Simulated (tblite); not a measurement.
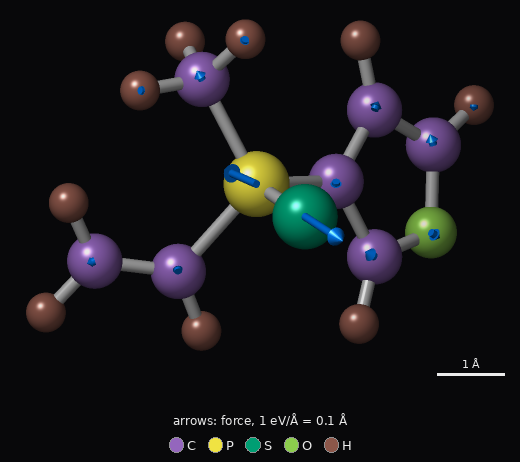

Starting geometry of C7H9OPS with the computed forces as blue arrows. Style: ball-and-stick. Shown at a tilt.

Level of theory: GFN2-xTB geometry optimisation, gas phase (tblite 0.8.0). 

Question: What follows when this structure is relaxed?

Answer: It isn't relaxed: the largest force vector, on the S atom, is 13.16 eV/Å. The final displacements have little in common with the starting forces (cosine between the two patterns 0.03). The atom that moves furthest after the best rigid fit is an H atom (2.32 Å). By element the largest moves are H 2.32 Å, C 1.25 Å, O 0.95 Å, S 0.93 Å, P 0.38 Å. Near-neighbour distances that change, for instance: P–S 1.737 → 1.940 Å, C–P 1.762 → 1.803 Å, C–H 1.130 → 1.090 Å, C–C 1.384 → 1.424 Å. Bond angles that change, for instance: O–C–H 127.0° → 117.3°, C–P–C 113.8° → 104.5°, C–C–H 124.0° → 131.9°. Groups turn about C–P by about 80°, C–P by about 25°. Over 191 geometry steps the energy falls by 1.729 eV.
